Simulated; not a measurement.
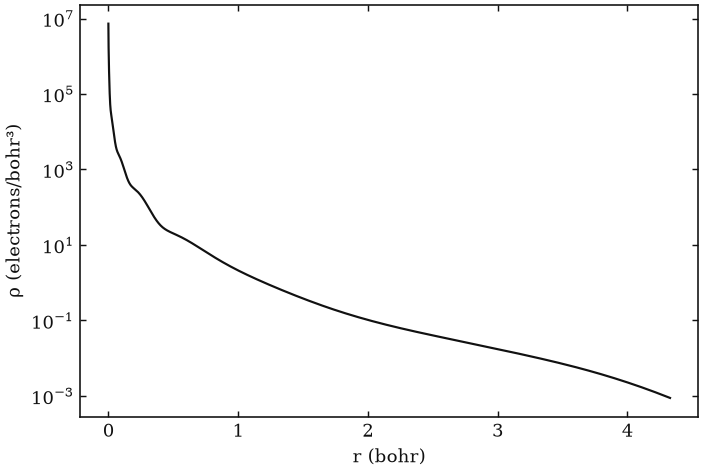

System: the neutral seaborgium atom, configuration [Rn] 5f14 6d4 7s2 (high spin). It sits in a hard spherical wall of radius 5 bohr. All numbers are computed, not measured: scalar-relativistic Kohn-Sham, PBE, spin-polarised, spherical densities, finite nucleus (the in-house radial solver).

The plot shows the electron density ρ(r) on a logarithmic scale.

Question: Read the plot.

Answer: The density falls from 7.3×10⁶ electrons/bohr³ at the inner end (r = 0.00047 bohr). The steps in the slope mark the shells; the radial density has its minima at 0.014, 0.060, 0.17 and 0.46 bohr. The wall forces the density to zero at its radius.

Run time: the run behind this needed 0.39 s on one thread (processor not recorded).
